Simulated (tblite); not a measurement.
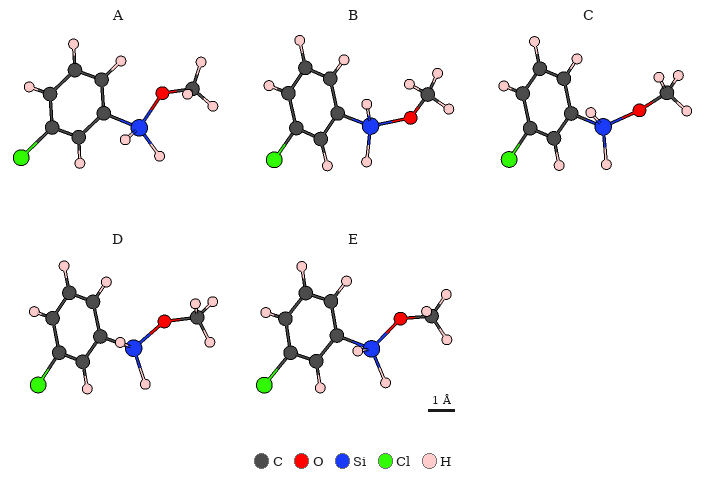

5 geometries from one relaxation of C7H9ClOSi, in shuffled order. A ball-and-stick model, seen at a tilt.

These are results of GFN2-xTB geometry optimisation, gas phase in tblite, not measurements. 

### Order the frames from highest to lowest energy.

B, C, D, E, A. They are steps 0, 31, 64, 114, 155, at +17.4 kcal/mol, +2.73 kcal/mol, +1.07 kcal/mol, +0.55 kcal/mol relative to the last. After 155 geometry steps the energy has fallen by 17.4 kcal/mol. The largest move after the best rigid fit is that of an H atom, 1.65 Å. By element the largest moves are H 1.65 Å, O 1.24 Å, Cl 1.03 Å, C 0.55 Å, Si 0.27 Å. Near-neighbour distances that change, for instance: O–Si 1.707 → 1.620 Å, C–Si 1.837 → 1.880 Å, C–Cl 1.775 → 1.733 Å, C–O 1.417 → 1.394 Å. Among the angles between lasting bonds that change: C–O–Si 108.0° → 128.1°, O–Si–C 108.7° → 102.8°, Si–C–C 118.6° → 123.0°. Among other motions, torsion angles change about C–Si by about 80°, O–Si by about 55°, C–O by about 50°. The run took 2.8 s on 1 thread of Arm Neoverse N1 (shared host).
